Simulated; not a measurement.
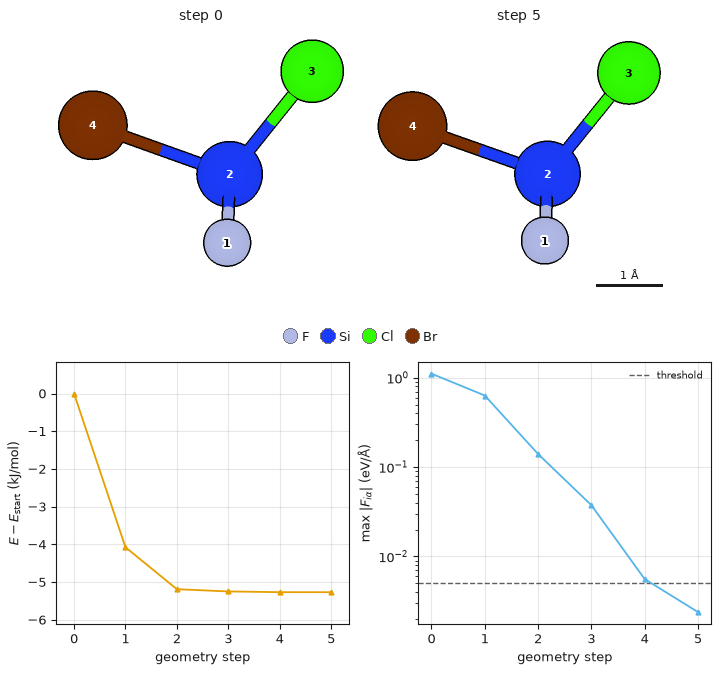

First and last geometry of a relaxation of SiBrClF (multiplicity 2), with the history of the run. The picture is a ball-and-stick view, seen at a tilt.

The start comes from PBE-D4/def2-SVP.

These are results of UKS PBE0-D4/def2-TZVP, not measurements.

The input:
```yaml
crystal:
  periodic: [false, false, false]
  atoms:
    - {symbol: F, position_ang: [-0.545389, 0.693262, -1.376866]}
    - {symbol: Si, position_ang: [-0.284297, -0.403782, -0.192379]}
    - {symbol: Cl, position_ang: [-1.038204, 0.392911, 1.571870]}
    - {symbol: Br, position_ang: [1.923390, -0.742691, -0.022925]}
basis:
  gaussian: {orbitals: def2-TZVP}
magnetization: {spin_polarized: true, initial_magnetization: 1}
hamiltonian: {xc: pbe0, dispersion: d4}
relax: {f_tol: 0.005, max_steps: 150}
```

Did the run converge, and what did it change?

It converged. Over 5 geometry steps the energy falls by 5.27 kJ/mol. The largest force component goes from 1.1 to 0.0024 eV/Å. F1 moves most after the best rigid fit: 0.041 Å. Largest moves by element: F 0.041 Å, Cl 0.032 Å, Br 0.030 Å, Si 0.014 Å. Some distances before and after: F1–Si2 1.635 → 1.590 Å, Si2–Cl3 2.077 → 2.040 Å, Si2–Br4 2.240 → 2.209 Å.

```csv
step,"E − E(0), kJ/mol","largest force component, eV/Å"
0,0.00,1.1110
1,-4.07,0.6329
2,-5.19,0.1402
3,-5.25,0.0375
4,-5.27,0.0056
5,-5.27,0.0024
```

The PBE0-D4/def2-TZVP relaxation behind this (4 atoms in its input) needed 41 s of wall time on 4 threads (processor not recorded). The program was a development build.
